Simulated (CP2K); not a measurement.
# CH3Cl2Si (SMILES [CH2][SiH](Cl)Cl): UBLYP-D3(BJ)/DZVP-MOLOPT-SR-GTH (core potential)

Aim: the vertical doublet–quartet gap of CH3Cl2Si at UBLYP-D3(BJ)/DZVP-MOLOPT-SR-GTH (core potential), from 2 runs. 

Program for the calculation: CP2K 2026.2.

1 further run of the same task is left out (set aside as unsound or not needed). Runs told in other sessions of the task aren't counted.

## Step 1: The structure to begin with

CH3Cl2Si: 7 atoms, total charge 0, spin state doublet. SMILES: `[CH2][SiH](Cl)Cl`. The shape is that of a PBE0-D4/def2-TZVP optimisation. This is one conformer, not always the lowest.

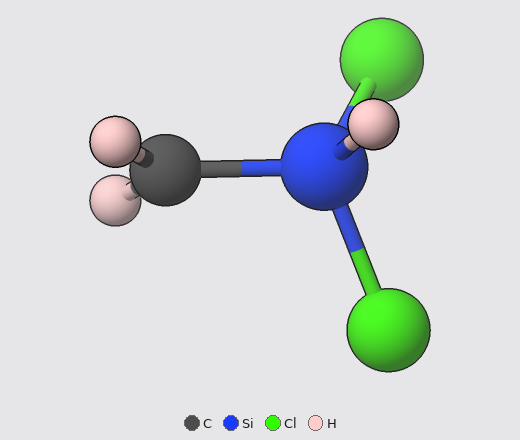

The structure, seen from a chosen angle (carbon dark grey, silicon blue, chlorine green, hydrogen pink).

## Step 2: A single-point energy at UBLYP-D3(BJ)/DZVP-MOLOPT-SR-GTH (core potential)

job.inp

```
&FORCE_EVAL
    METHOD QUICKSTEP
    &DFT
        BASIS_SET_FILE_NAME BASIS_MOLOPT
        POTENTIAL_FILE_NAME GTH_POTENTIALS
        CHARGE 0
        MULTIPLICITY 2
        UNRESTRICTED_KOHN_SHAM T
        &QS
            METHOD GPW
            EPS_DEFAULT 1.0E-10
        &END QS
        &MGRID
            CUTOFF 400
            REL_CUTOFF 50
            NGRIDS 4
        &END MGRID
        &POISSON
            PERIODIC NONE
            POISSON_SOLVER MULTIPOLE
        &END POISSON
        &SCF
            SCF_GUESS ATOMIC
            EPS_SCF 1.0E-05
            MAX_SCF 40
            &OT ON
                MINIMIZER DIIS
                PRECONDITIONER FULL_ALL
            &END OT
            &OUTER_SCF
                EPS_SCF 1.0E-05
                MAX_SCF 2
            &END OUTER_SCF
        &END SCF
        &XC
            &XC_FUNCTIONAL BLYP
            &END XC_FUNCTIONAL
            &VDW_POTENTIAL
                POTENTIAL_TYPE PAIR_POTENTIAL
                &PAIR_POTENTIAL
                    TYPE DFTD3(BJ)
                    PARAMETER_FILE_NAME dftd3.dat
                    REFERENCE_FUNCTIONAL BLYP
                    R_CUTOFF 15
                &END PAIR_POTENTIAL
            &END VDW_POTENTIAL
        &END XC
        &PRINT
            &MOMENTS
                PERIODIC F
                REFERENCE COM
                MAX_MOMENT 1
            &END MOMENTS
            &MO_CUBES
                NLUMO 2
                NHOMO -1
                WRITE_CUBE F
            &END MO_CUBES
            &HIRSHFELD OFF
            &END HIRSHFELD
        &END PRINT
    &END DFT
    &SUBSYS
        &CELL
            ABC [angstrom] 10 10.8 9.8
            PERIODIC NONE
        &END CELL
        &COORD
            C     -0.692700     0.892600     0.197500
            Si     0.466300    -0.499500    -0.003900
            Cl     1.593800    -0.235400    -1.694300
            Cl    -0.574000    -2.252500    -0.209200
            H     -1.447700     1.127200    -0.545500
            H     -0.668800     1.540600     1.067500
            H      1.384500    -0.641000     1.142000
        &END COORD
        &TOPOLOGY
            &CENTER_COORDINATES
            &END CENTER_COORDINATES
        &END TOPOLOGY
        &KIND C
            BASIS_SET DZVP-MOLOPT-SR-GTH-q4
            POTENTIAL GTH-BLYP-q4
        &END KIND
        &KIND Si
            BASIS_SET DZVP-MOLOPT-SR-GTH-q4
            POTENTIAL GTH-BLYP-q4
        &END KIND
        &KIND Cl
            BASIS_SET DZVP-MOLOPT-SR-GTH-q7
            POTENTIAL GTH-BLYP-q7
        &END KIND
        &KIND H
            BASIS_SET DZVP-MOLOPT-SR-GTH-q1
            POTENTIAL GTH-BLYP-q1
        &END KIND
    &END SUBSYS
&END FORCE_EVAL

&GLOBAL
    PROJECT_NAME job
    RUN_TYPE ENERGY
    PRINT_LEVEL MEDIUM
&END GLOBAL
```

Started as:

```bash
$ OMP_NUM_THREADS=1 cp2k.psmp -i job.inp > job.out 2>&1
```

What it wrote:

```text
CP2K| version string:                                       CP2K version 2026.2
[...]
 GLOBAL| Method name                                                        CP2K
[...]
 GLOBAL| Run type                                                         ENERGY
[...]
 DFT| Spin unrestricted (spin-polarized) Kohn-Sham calculation               UKS
 DFT| Multiplicity                                                             2
[...]
 DFT| Charge                                                                   0
[...]
 FUNCTIONAL| BECKE88:
 FUNCTIONAL| LYP:
[...]
 QS| Method:                                                                 GPW
[...]
 QS| Density cutoff [a.u.]:                                                200.0
[...]
 QS| Relative density cutoff [a.u.]:                                        25.0
[...]
                             - Atoms:                                          7
[...]
                             - Spherical basis functions:                     67
[...]
 Number of electrons:                                                         13
[...]
     1 OT DIIS     0.15E+00    2.1     0.12812009       -38.4258901933 -3.84E+01
[...]
    34 OT DIIS     0.15E+00    2.1     0.00000750       -41.2599557140 -1.87E-07
  *** SCF run converged in    34 steps ***
[...]
  Overlap energy of the core charge distribution:               0.00000071414693
  Self energy of the core charge distribution:                -95.26793895721842
  Core Hamiltonian energy:                                     23.46689085380756
  Hartree energy:                                              40.29959326764152
  Exchange-correlation energy:                                 -9.74258062432697
  Dispersion energy:                                           -0.01592096800941
  Total energy:                                               -41.25995571395877
[...]
                     Mulliken Population Analysis
 #  Atom  Element  Kind  Atomic population (alpha,beta) Net charge  Spin moment
       1     C        1         2.532458     1.613617    -0.146074     0.918841
       2     Si       2         1.889930     1.850805     0.259264     0.039125
       3     Cl       3         3.582780     3.551738    -0.134518     0.031041
       4     Cl       3         3.581817     3.552057    -0.133874     0.029760
       5     H        4         0.466104     0.475622     0.058274    -0.009518
       6     H        4         0.468465     0.475286     0.056249    -0.006822
       7     H        4         0.478446     0.480874     0.040680    -0.002427
 # Total charge and spin       13.000000    12.000000    -0.000000     1.000000
[...]
  Dipole moment [Debye]
    X= -0.5959060E+00 Y=  0.1336969E+01 Z=  0.9631906E+00  Total=      1.7522345
[...]
 HOMO - LUMO gap [eV] :    3.601906
 ENERGY| Total FORCE_EVAL ( QS ) energy [hartree]            -41.259955713958767
[...]
```

Wall time 75 s (1 thread of INTEL XEON PLATINUM 8581C at 2.10GHz (Emerald Rapids), shared host); peak memory 1.1 GiB.

## Step 3: The quartet

molecule.xyz

```xyz
7

C     -0.692700     0.892600     0.197500
Si     0.466300    -0.499500    -0.003900
Cl     1.593800    -0.235400    -1.694300
Cl    -0.574000    -2.252500    -0.209200
H     -1.447700     1.127200    -0.545500
H     -0.668800     1.540600     1.067500
H      1.384500    -0.641000     1.142000
```

qs.inp

```
&GLOBAL
  PROJECT qs
  RUN_TYPE ENERGY
  PRINT_LEVEL MEDIUM
&END

&FORCE_EVAL
  METHOD QS
  &DFT
    BASIS_SET_FILE_NAME BASIS_MOLOPT
    POTENTIAL_FILE_NAME GTH_POTENTIALS
    MULTIPLICITY 4
    UNRESTRICTED_KOHN_SHAM T
    ! Quickstep
    &QS
      METHOD GPW
      EPS_DEFAULT 1.0E-10
    &END
    ! plane-wave cutoff in Ry
    &MGRID
      CUTOFF 400
      REL_CUTOFF 50
      NGRIDS 4
    &END
    &POISSON
      PERIODIC NONE
      POISSON_SOLVER MULTIPOLE
    &END
    &SCF
      SCF_GUESS ATOMIC
      EPS_SCF 1.0E-05
      MAX_SCF 40
      &OT
        MINIMIZER DIIS
        PRECONDITIONER FULL_ALL
      &END
      &OUTER_SCF
        EPS_SCF 1.0E-05
        MAX_SCF 2
      &END
    &END
    &XC
      &XC_FUNCTIONAL BLYP
      &END
      &VDW_POTENTIAL
        POTENTIAL_TYPE PAIR_POTENTIAL
        &PAIR_POTENTIAL
          TYPE DFTD3(BJ)
          PARAMETER_FILE_NAME dftd3.dat
          REFERENCE_FUNCTIONAL BLYP
          R_CUTOFF 15
        &END
      &END
    &END
    ! extra output
    &PRINT
      &MOMENTS
        PERIODIC F
        REFERENCE COM
        MAX_MOMENT 1
      &END
      &MO_CUBES
        NLUMO 2
        NHOMO -1
        WRITE_CUBE F
      &END
      &HIRSHFELD OFF
      &END
    &END
  &END
  &SUBSYS
    &CELL
      ABC 10 10.8 9.8
      PERIODIC NONE
    &END
    &TOPOLOGY
      COORD_FILE_NAME molecule.xyz
      COORD_FILE_FORMAT XYZ
      &CENTER_COORDINATES
      &END
    &END
    &KIND C
      BASIS_SET DZVP-MOLOPT-SR-GTH-q4
      POTENTIAL GTH-BLYP-q4
    &END
    &KIND Si
      BASIS_SET DZVP-MOLOPT-SR-GTH-q4
      POTENTIAL GTH-BLYP-q4
    &END
    &KIND Cl
      BASIS_SET DZVP-MOLOPT-SR-GTH-q7
      POTENTIAL GTH-BLYP-q7
    &END
    &KIND H
      BASIS_SET DZVP-MOLOPT-SR-GTH-q1
      POTENTIAL GTH-BLYP-q1
    &END
  &END
&END
```

Started as:

```bash
$ OMP_NUM_THREADS=1 cp2k.psmp -i qs.inp -o qs.out
```

What it wrote:

```text
CP2K| version string:                                       CP2K version 2026.2
[...]
 GLOBAL| Method name                                                        CP2K
[...]
 GLOBAL| Run type                                                         ENERGY
[...]
 DFT| Spin unrestricted (spin-polarized) Kohn-Sham calculation               UKS
 DFT| Multiplicity                                                             4
[...]
 DFT| Charge                                                                   0
[...]
 FUNCTIONAL| BECKE88:
 FUNCTIONAL| LYP:
[...]
 QS| Method:                                                                 GPW
[...]
 QS| Density cutoff [a.u.]:                                                200.0
[...]
 QS| Relative density cutoff [a.u.]:                                        25.0
[...]
                             - Atoms:                                          7
[...]
                             - Spherical basis functions:                     67
[...]
 Number of electrons:                                                         14
[...]
     1 OT DIIS     0.15E+00    1.8     0.11048597       -38.6968968622 -3.87E+01
[...]
    27 OT DIIS     0.15E+00    1.9     0.00000646       -41.0056548064 -3.72E-08
  *** SCF run converged in    27 steps ***
[...]
  Overlap energy of the core charge distribution:               0.00000071414693
  Self energy of the core charge distribution:                -95.26793895721842
  Core Hamiltonian energy:                                     23.72644920264809
  Hartree energy:                                              40.26498784689765
  Exchange-correlation energy:                                 -9.71323264487698
  Dispersion energy:                                           -0.01592096800941
  Total energy:                                               -41.00565480641212
[...]
                     Mulliken Population Analysis
 #  Atom  Element  Kind  Atomic population (alpha,beta) Net charge  Spin moment
       1     C        1         2.587405     1.533097    -0.120502     1.054308
       2     Si       2         2.418942     1.604251    -0.023193     0.814691
       3     Cl       3         3.737649     3.281676    -0.019325     0.455972
       4     Cl       3         3.739216     3.276792    -0.016009     0.462424
       5     H        4         0.472644     0.466954     0.060402     0.005691
       6     H        4         0.483330     0.459371     0.057300     0.023959
       7     H        4         0.560814     0.377859     0.061327     0.182955
 # Total charge and spin       14.000000    11.000000     0.000000     3.000000
[...]
  Dipole moment [Debye]
    X= -0.6646702E+00 Y=  0.1203083E+01 Z=  0.7005635E+00  Total=      1.5427199
[...]
 HOMO - LUMO gap [eV] :    0.063116
 ENERGY| Total FORCE_EVAL ( QS ) energy [hartree]            -41.005654806412117
[...]
```

It took 2.3 min on 1 thread of INTEL XEON PLATINUM 8581C at 2.10GHz (Emerald Rapids), shared host; peak memory 1.1 GiB.

## Step 4: Summary of results

Level: UBLYP-D3(BJ)/DZVP-MOLOPT-SR-GTH (core potential).

```
                                        quantity          value
                           doublet: total energy   -41.25996 Eh
                          doublet: dipole moment         1.75 D
     doublet: HOMO energy (highest over α and β)       -5.95 eV
      doublet: LUMO energy (lowest over α and β)       -3.78 eV
                      doublet: dispersion energy  -41.80 kJ/mol
                                   doublet: ⟨S²⟩          0.753
                           quartet: total energy   -41.00565 Eh
                          quartet: dipole moment         1.54 D
     quartet: HOMO energy (highest over α and β)       -0.51 eV
                      quartet: dispersion energy  -41.80 kJ/mol
                                   quartet: ⟨S²⟩          3.755
vertical energy of the quartet above the doublet       6.920 eV
```

**Reading.** At this shape the quartet lies 6.92 eV (668 kJ/mol) above the doublet.
